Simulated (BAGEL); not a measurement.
**SiHCl3O (SMILES O[Si](Cl)(Cl)Cl): B3LYP/6-31G(d) (density fitting with qzvpp-jkfit, spherical functions)**

Aim: the energy change on altering one bond length of SiHCl3O at B3LYP/6-31G* (density fitting with qzvpp-jkfit, spherical functions), from 2 runs. 

The results are computed with BAGEL 1.2.2.

1 further run of the same task is left out (set aside as unsound or not needed).

## 1. Starting point

The species is SiHCl3O (6 atoms), meant as a singlet with charge 0. As SMILES, `O[Si](Cl)(Cl)Cl`. The shape is that of a PBE0-D4/def2-TZVP optimisation.

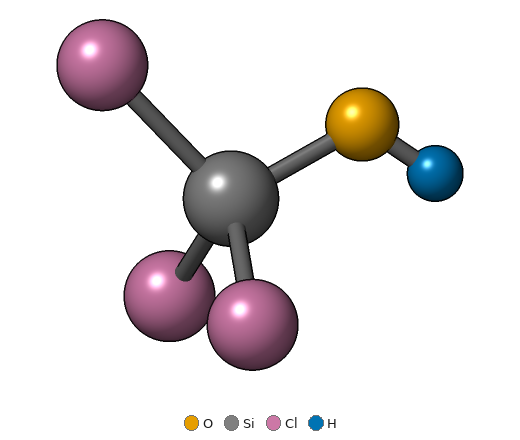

Viewed from a chosen angle; oxygen amber, silicon grey, chlorine pink, hydrogen blue.

## 2. A single-point energy at B3LYP/6-31G(d) (density fitting with qzvpp-jkfit, spherical functions)

The input, job.json:

```json
{ "bagel" : [

{
  "title" : "molecule",
  "basis" : "6-31gs.json",
  "df_basis" : "qzvpp-jkfit",
  "angstrom" : "true",
  "geometry" : [
    { "atom" : "O", "xyz" : [   -0.778500,    0.456100,    0.986200 ] },
    { "atom" : "Si", "xyz" : [    0.185900,    0.049000,   -0.245600 ] },
    { "atom" : "Cl", "xyz" : [    1.819700,   -0.969100,    0.401800 ] },
    { "atom" : "Cl", "xyz" : [   -0.787000,   -1.126700,   -1.586000 ] },
    { "atom" : "Cl", "xyz" : [    0.754300,    1.771600,   -1.126800 ] },
    { "atom" : "H", "xyz" : [   -1.152300,   -0.245000,    1.524300 ] }
  ]
},
{ "title" : "ks", "xc_func" : "b3lyp", "charge" : 0 },
{ "title" : "print", "file" : "orbitals.molden", "orbitals" : "true" }

]}
```

The basis set 6-31G* is read from a file made from the Basis Set Exchange's data (not shown).

Launch:

```console
$ BAGEL_NUM_THREADS=1 BAGEL job.json > job.out
```

Log:

```text
* using 1 threads per process

  ===============================================================
  ===============================================================

  *** Geometry ***

  { "atom" : "O", "xyz" : [     -1.471152,      0.861904,      1.863648 ] },
  { "atom" : "Si", "xyz" : [      0.351300,      0.092597,     -0.464117 ] },
  { "atom" : "Cl", "xyz" : [      3.438735,     -1.831334,      0.759292 ] },
  { "atom" : "Cl", "xyz" : [     -1.487214,     -2.129154,     -2.997106 ] },
  { "atom" : "Cl", "xyz" : [      1.425420,      3.347839,     -2.129343 ] },
  { "atom" : "H", "xyz" : [     -2.177531,     -0.462983,      2.880510 ] },

  Number of auxiliary basis functions:      607

  Since a DF basis is specified, we compute 2- and 3-index integrals:
    o Being stored without compression. Storage requirement is 0.038 GB

  Number of basis functions:       88
  Number of electrons      :       74

    * METHOD: MOLECULE                             0.45

  *** Kohn-Sham DFT ***

    * Removing 11887 points whose weight is below 1.00e-10
    * Grid points: 77549

  === Nuclear Repulsion ===
   449.8841242048

       - DIIS with orbital gradients will be used.

  === KS iteration (b3lyp / 6-31gs.json) ===
      0      -1704.68327334          0.14694469           0.52
      1      -1652.15115594          0.16543958           0.48
      2      -1692.82006418          0.12331000           0.48
      3      -1741.83760108          0.08108106           0.48
      4      -1744.05044398          0.05325546           0.47
      5      -1744.86973151          0.04229544           0.48
      6      -1745.79009495          0.02012687           0.48
      7      -1746.00364690          0.00842235           0.47
      8      -1746.07801774          0.00325190           0.48
      9      -1746.08355589          0.00104666           0.48
     10      -1746.08449734          0.00018969           0.49
     11      -1746.08454423          0.00002222           0.48
     12      -1746.08454468          0.00000954           0.48
     13      -1746.08454471          0.00000403           0.47
     14      -1746.08454473          0.00000028           0.47
     15      -1746.08454473          0.00000018           0.47
     16      -1746.08454473          0.00000004           0.47
     17      -1746.08454473          0.00000001           0.46
    * SCF iteration converged.

    * Permanent dipole moment:
           (    0.399156,     0.390048,    -0.549616) a.u.

    * METHOD: KS                                   9.04

    * METHOD: PRINT                                0.02

  ===============================================================
```

It took 9.9 s on 1 thread of Arm Neoverse V1, shared host; peak memory 0.4 GiB.

## 3. The distorted shape, same level

The input, calc.json:

```json
{ "bagel" : [

{
  "title" : "molecule",
  "basis" : "6-31gs.json",
  "df_basis" : "qzvpp-jkfit",
  "angstrom" : true,
  "geometry" : [
    { "atom" : "O", "xyz" : [      -1.935757,       0.944610,       2.464331 ] },
    { "atom" : "Si", "xyz" : [       0.185900,       0.049000,      -0.245600 ] },
    { "atom" : "Cl", "xyz" : [       1.819700,      -0.969100,       0.401800 ] },
    { "atom" : "Cl", "xyz" : [      -0.787000,      -1.126700,      -1.586000 ] },
    { "atom" : "Cl", "xyz" : [       0.754300,       1.771600,      -1.126800 ] },
    { "atom" : "H", "xyz" : [      -2.309557,       0.243510,       3.002431 ] }
  ]
},

{
  "title" : "ks",
  "xc_func" : "b3lyp"
},

{
  "title" : "print",
  "file" : "orbitals.molden",
  "orbitals" : true
}

]}
```

The basis set 6-31G* is read from a file made from the Basis Set Exchange's data (not shown).

Launch:

```console
$ BAGEL_NUM_THREADS=1 BAGEL calc.json > calc.out
```

Log:

```text
* using 1 threads per process

  ===============================================================
  ===============================================================

  *** Geometry ***

  { "atom" : "O", "xyz" : [     -3.658051,      1.785054,      4.656911 ] },
  { "atom" : "Si", "xyz" : [      0.351300,      0.092597,     -0.464117 ] },
  { "atom" : "Cl", "xyz" : [      3.438735,     -1.831334,      0.759292 ] },
  { "atom" : "Cl", "xyz" : [     -1.487214,     -2.129154,     -2.997106 ] },
  { "atom" : "Cl", "xyz" : [      1.425420,      3.347839,     -2.129343 ] },
  { "atom" : "H", "xyz" : [     -4.364430,      0.460167,      5.673772 ] },

  Number of auxiliary basis functions:      607

  Since a DF basis is specified, we compute 2- and 3-index integrals:
    o Being stored without compression. Storage requirement is 0.038 GB

  Number of basis functions:       88
  Number of electrons      :       74

    * METHOD: MOLECULE                             0.43

  *** Kohn-Sham DFT ***

    * Removing 9973 points whose weight is below 1.00e-10
    * Grid points: 79463

  === Nuclear Repulsion ===
   399.9422898117

       - DIIS with orbital gradients will be used.

  === KS iteration (b3lyp / 6-31gs.json) ===
      0      -1698.94593713          0.13166208           0.47
      1      -1553.79791439          0.06777360           0.44
      2      -1709.34012721          0.09703705           0.44
      3      -1717.46256494          0.06444664           0.43
      4      -1720.87347460          0.05894518           0.44
      5      -1721.17203849          0.05790312           0.44
      6      -1721.23438861          0.05760183           0.44
      7      -1555.78392901          0.06600049           0.43
      8      -1720.47471392          0.05866109           0.45
      9      -1720.71638169          0.05713396           0.45
[... 41 lines of this table left out ...]
     51      -1745.85839904          0.00000007           0.49
     52      -1745.85839904          0.00000003           0.47
     53      -1745.85839904          0.00000002           0.48
     54      -1745.85839904          0.00000000           0.49
    * SCF iteration converged.

    * Permanent dipole moment:
           (   -0.515036,     0.676317,     0.625504) a.u.

    * METHOD: KS                                  26.12

    * METHOD: PRINT                                0.02

  ===============================================================
```

Wall time 27 s (1 thread of Arm Neoverse V1, shared host); peak memory 0.4 GiB.

## 4. Summary of results

At B3LYP/6-31G* (density fitting with qzvpp-jkfit, spherical functions):

```
                                                          quantity           value
                                         first shape: total energy  -1746.08454 Eh
                                        first shape: dipole moment          1.99 D
                                          first shape: HOMO energy        -9.03 eV
                                          first shape: LUMO energy        -0.31 eV
                                        first shape: HOMO–LUMO gap         8.72 eV
                                     distorted shape: total energy  -1745.85840 Eh
                                    distorted shape: dipole moment          2.68 D
                                      distorted shape: HOMO energy        -6.86 eV
                                      distorted shape: LUMO energy        -5.16 eV
                                    distorted shape: HOMO–LUMO gap         1.70 eV
energy change with the O1–Si2 bond stretched from 1.617 to 3.556 Å        6.154 eV
```

What this shows: One bond (distorted shape) is far stretched, which a spin-restricted single reference describes badly; a broken-symmetry solution may lie lower. With the O1–Si2 bond stretched from 1.617 to 3.556 Å the energy rises by 6.15 eV (142 kcal/mol). The first shape isn't relaxed at this level, so the change isn't measured from a minimum. A restricted reference can't describe the breaking bond well at this length.
